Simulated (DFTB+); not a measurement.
## C3H8OSi: single-point calculation

System: C3H8OSi, SMILES C=CC[SiH2]O.
Method: GFN2-xTB, R-SCC, dispersion built in (DFTB+ 25.1).

The geometry comes from this level: GFN2-xTB.

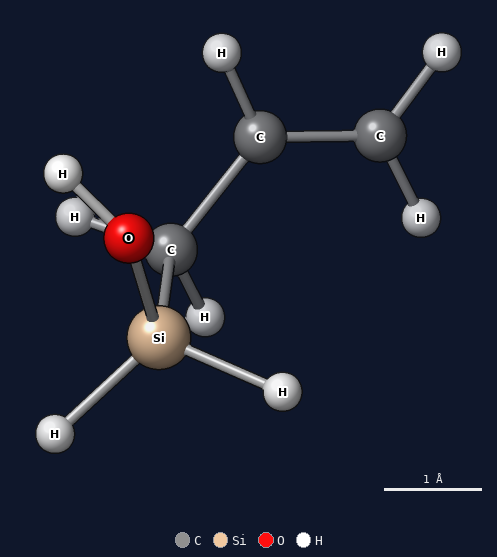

*The structure as given in the input (ball-and-stick view, seen at a tilt).*

Bond lengths as drawn: C–C 1.32 to 1.49 Å, C–H 1.08 to 1.09 Å, C–Si 1.92 Å, H–O 0.95 Å, H–Si 1.45 to 1.47 Å and O–Si 1.63 Å.

The input (dftb_in.hsd)
```
Geometry = xyzFormat {
  <<< "geo.xyz"
}
Hamiltonian = xTB {
  Method = "GFN2-xTB"
  Filling = Gaussian {
    Temperature [K] = 300
  }
}
Options = {
  WriteResultsTag = Yes
}
ParserOptions = {
  ParserVersion = 14
}
```

File geo.xyz
```
13

C     -1.982400     0.067780     0.923220
C     -0.673820     0.248010     0.952370
C      0.328250    -0.720540     0.433440
Si     1.008490    -0.165670    -1.268610
O      1.503330     1.382510    -1.245770
H     -2.671140     0.810220     1.289350
H     -2.418300    -0.837610     0.533240
H     -0.268240     1.171150     1.348490
H      1.151240    -0.812230     1.145610
H     -0.125200    -1.705450     0.332990
H     -0.035030    -0.122110    -2.280650
H      2.126720    -1.051850    -1.609930
H      2.056100     1.735800    -0.553760
```

Machine: 1 thread of Intel Xeon (Granite Rapids), 144 GiB of memory available, shared host.

Run as:
```bash
dftb+ > output.log
```

What the program printed
```
|  DFTB+ development version (commit: a23bfb2)

Reading input file 'dftb_in.hsd'
Parser version: 14

--------------------------------------------------------------------------------

Processed input in HSD format written to 'dftb_pin.hsd'

Starting initialization...
--------------------------------------------------------------------------------
OpenMP threads:              1
Chosen random seed:          957387256
Current stacksize:           unlimited
Mode:                        Static calculation
Self consistent charges:     Yes
SCC-tolerance:                 0.100000E-04
Max. scc iterations:                    100
Shell resolved Hubbard:      Yes
Spin polarisation:           No
Nr. of up electrons:            15.000000
Nr. of down electrons:          15.000000
Periodic boundaries:         No
Electronic solver:           Relatively robust
Mixer:                       Broyden mixer
Mixing parameter:                  0.200000
Nr. of chrg. vec. in memory:            100
Max. SCC-cycles:                        100
tblite library version:      0.3.0
-> parametrization:          GFN2-xTB
-> repulsion:                Yes
-> dispersion:               Yes
-> halogen bonding:          No
-> electrostatics:           Yes
   -> isotropic:             Yes
   -> anisotropic:           Yes
   -> third-order:           Yes
Electronic temperature:              0.950045E-03 H      0.258520E-01 eV
Initial charges:             Set automatically (system chrg:   0.000E+00)
Included shells:             C:  s, p
                            Si:  s, p, d
                             O:  s, p
                             H:  s
Extra options:
                             Mulliken analysis

--------------------------------------------------------------------------------

***  Geometry step: 0

 iSCC Total electronic   Diff electronic      SCC error
    1   -0.16329928E+02    0.00000000E+00    0.12684889E+01
    2   -0.16479214E+02   -0.16329928E+02    0.81097089E+00
    3   -0.16509945E+02   -0.14928669E+00    0.32454249E+00
    4   -0.16523361E+02   -0.30730183E-01    0.19173544E+00
    5   -0.16507881E+02   -0.13416517E-01    0.24085686E+00
    6   -0.16518413E+02    0.15479944E-01    0.45878007E-01
    7   -0.16517911E+02   -0.10532289E-01    0.26267507E-01
    8   -0.16518027E+02    0.50200612E-03    0.10682439E-01
    9   -0.16518226E+02   -0.11528557E-03    0.72472405E-02
   10   -0.16518305E+02   -0.19951649E-03    0.33020438E-02
   11   -0.16518328E+02   -0.78854531E-04    0.81451483E-03
   12   -0.16518324E+02   -0.22790990E-04    0.12189234E-02
   13   -0.16518323E+02    0.43025460E-05    0.63776820E-03
   14   -0.16518321E+02    0.45106533E-06    0.12899069E-03
   15   -0.16518321E+02    0.21682051E-05    0.18125393E-04
   16   -0.16518321E+02   -0.36353889E-06    0.10841240E-04
   17   -0.16518321E+02   -0.11175337E-06    0.27014972E-05

Total Energy:                      -16.3069083303 H         -443.7336 eV
Extrapolated to 0K:                -16.3069083303 H         -443.7336 eV
Total Mermin free energy:          -16.3069083303 H         -443.7336 eV
Force related energy:              -16.3069083303 H         -443.7336 eV

--------------------------------------------------------------------------------
--------------------------------------------------------------------------------
--------------------------------------------------------------------------------
Missing                                +       0.01 (100.0%)       0.01 (100.0%)
Total                                  =       0.01 (100.0%)       0.01 (100.0%)
--------------------------------------------------------------------------------
```

File detailed.out
```
Gaussian distribution function

Calculation with static geometry

********************************************************************************
 iSCC Total electronic   Diff electronic      SCC error
   17   -0.16518321E+02   -0.11175337E-06    0.27014972E-05
********************************************************************************

 Total charge:    -0.00000000

 Atomic gross charges (e)
 Atom           Charge
    1      -0.10362138
    2      -0.02914553
    3      -0.15777915
    4       0.51565833
    5      -0.47181435
    6       0.02666087
    7       0.02674621
    8       0.01612747
    9       0.02101933
   10       0.01861999
   11      -0.07298448
   12      -0.09432066
   13       0.30483335

Nr. of electrons (up):     30.00000000
Atom populations (up)
 Atom       Population
    1       4.10362138
    2       4.02914553
    3       4.15777915
    4       3.48434167
    5       6.47181435
    6       0.97333913
    7       0.97325379
    8       0.98387253
    9       0.97898067
   10       0.98138001
   11       1.07298448
   12       1.09432066
   13       0.69516665

l-shell populations (up)
 Atom Sh.   l       Population
    1   1   0       1.07601802
    1   2   1       3.02760335
    2   1   0       1.08808071
    2   2   1       2.94106482
    3   1   0       1.06865853
    3   2   1       3.08912062
    4   1   0       1.33961636
    4   2   1       1.77171023
    4   3   2       0.37301508
    5   1   0       1.68780516
    5   2   1       4.78400918
    6   1   0       0.97333913
    7   1   0       0.97325379
    8   1   0       0.98387253
    9   1   0       0.97898067
   10   1   0       0.98138001
   11   1   0       1.07298448
   12   1   0       1.09432066
   13   1   0       0.69516665

Orbital populations (up)
 Atom Sh.   l   m       Population  Label
    1   1   0   0       1.07601802  s
    1   2   1  -1       1.01061785  p_y
    1   2   1   0       1.05129176  p_z
    1   2   1   1       0.96569375  p_x
    2   1   0   0       1.08808071  s
    2   2   1  -1       0.98351055  p_y
    2   2   1   0       0.98750156  p_z
    2   2   1   1       0.97005271  p_x
    3   1   0   0       1.06865853  s
    3   2   1  -1       1.01411797  p_y
    3   2   1   0       1.06409755  p_z
    3   2   1   1       1.01090510  p_x
    4   1   0   0       1.33961636  s
    4   2   1  -1       0.48188057  p_y
    4   2   1   0       0.65396721  p_z
    4   2   1   1       0.63586245  p_x
    4   3   2  -2       0.03847525  d_xy
    4   3   2  -1       0.06723075  d_yz
    4   3   2   0       0.06610285  d_z2
    4   3   2   1       0.07838460  d_xz
    4   3   2   2       0.12282164  d_x2-y2
    5   1   0   0       1.68780516  s
    5   2   1  -1       1.52857019  p_y
    5   2   1   0       1.59700289  p_z
    5   2   1   1       1.65843610  p_x
    6   1   0   0       0.97333913  s
    7   1   0   0       0.97325379  s
    8   1   0   0       0.98387253  s
    9   1   0   0       0.97898067  s
   10   1   0   0       0.98138001  s
   11   1   0   0       1.07298448  s
   12   1   0   0       1.09432066  s
   13   1   0   0       0.69516665  s

Fermi level:                        -0.2835088761 H           -7.7147 eV
Band energy:                       -15.3721890267 H         -418.2985 eV
TS:                                  0.0000000000 H            0.0000 eV
Band free energy (E-TS):           -15.3721890267 H         -418.2985 eV
Extrapolated E(0K):                -15.3721890267 H         -418.2985 eV
Input / Output electrons (q):     30.0000000000     30.0000000000

Energy H0:                         -16.5704079094 H         -450.9037 eV
Energy SCC:                          0.0520864274 H            1.4173 eV
Total Electronic energy:           -16.5183214820 H         -449.4864 eV
Repulsive energy:                    0.2189850088 H            5.9589 eV
Total energy:                      -16.3069083303 H         -443.7336 eV
Extrapolated to 0:                 -16.3069083303 H         -443.7336 eV
Total Mermin free energy:          -16.3069083303 H         -443.7336 eV
Force related energy:              -16.3069083303 H         -443.7336 eV

Non-constrained calculation

SCC converged

Dipole moment:    0.52123827   -0.02323628    0.38813087 au
Dipole moment:    1.32485565   -0.05906075    0.98653034 Debye
```

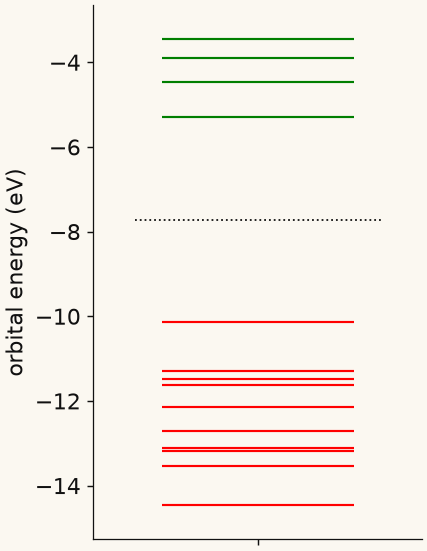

*Orbital energies near the frontier; the dotted line parts filled from empty levels, and levels within 0.02 eV of each other stand side by side.*

Highest filled −10.14 eV, lowest empty −5.29 eV, 4.85 eV apart.

Key numbers

```json
{"quantity": "outcome", "value": "converged"}
{"quantity": "total energy", "value": "−16.306908 hartree"}
{"quantity": "basis functions", "value": "33"}
{"quantity": "HOMO", "value": "−10.14 eV"}
{"quantity": "LUMO", "value": "−5.29 eV"}
{"quantity": "dipole moment", "value": "1.65 D"}
{"quantity": "peak memory", "value": "0.071 GiB"}
```

Settings chosen away from the usual ones: electronic_temperature.

Time and hardware: the DFTB+ run behind this (13 atoms in its input) needed 0.06 s on one thread of Intel Xeon 6975P-C (Granite Rapids). The machine was shared with other jobs, which can slow a run.
